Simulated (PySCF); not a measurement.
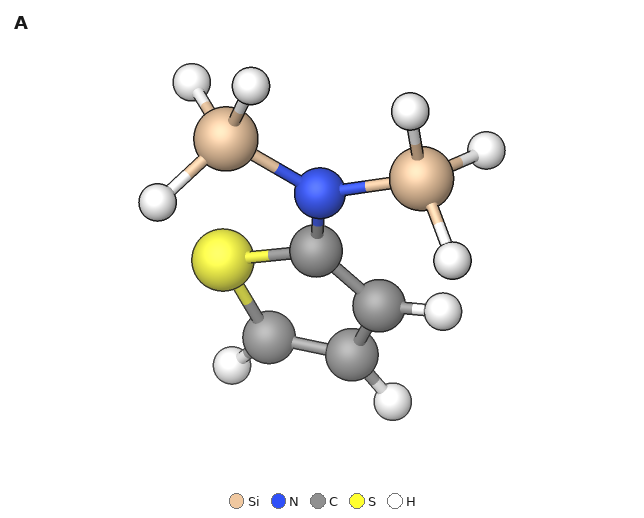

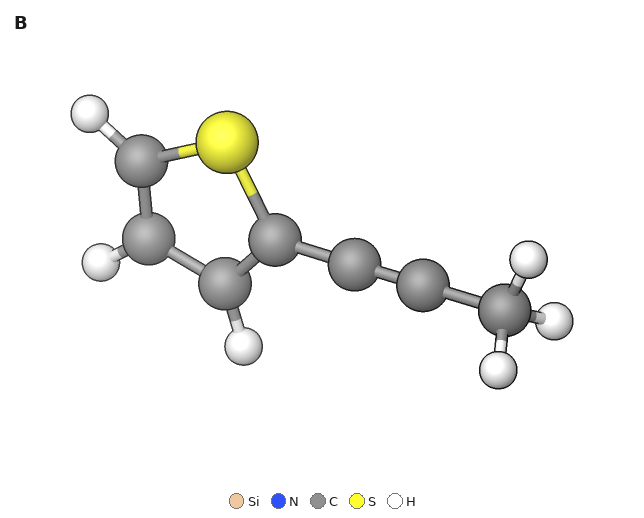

Two related species, optimised with PBE0-D3(BJ)/def2-SVP; properties computed with PySCF 2.14.0. Both: charge 0, singlet.

### What are A and B?

A is C4H9NSSi2 ([SiH3]N([SiH3])c1cccs1), B is C7H6S (CC#Cc1cccs1).

Compare them. With ωB97X-D/def2-SVPD: dipole moment (D), HOMO–LUMO gap (eV), HOMO energy (Kohn–Sham orbital) (eV), lowest vertical singlet excitation (eV), mean static polarisability (bohr³). With PBE0-D3(BJ)/def2-SVP: mean S–C length (Å).

| quantity | A | B |
| --- | --- | --- |
| dipole moment (D) | 0.66 | 0.69 |
| HOMO–LUMO gap (eV) | 9.10 | 8.63 |
| HOMO energy (Kohn–Sham orbital) (eV) | −7.71 | −8.00 |
| lowest vertical singlet excitation (eV) | 4.92 | 4.79 |
| mean static polarisability (bohr³) | 124.8 | 106.0 |
| mean S–C length (Å) | 1.734 | 1.726 |

Each is one conformer, and no frequency run is at hand to confirm it as a minimum.

Wall times with 14 to 17 atoms in the input: PBE0-D3(BJ)/def2-SVP geometry optimisation (2 runs), 54 s to 2.7 min each; TDDFT wB97X-D/def2-SVPD (2 runs), 1.8 to 1.9 min each. They ran on one thread (processor not recorded). This isn't a like-for-like benchmark.
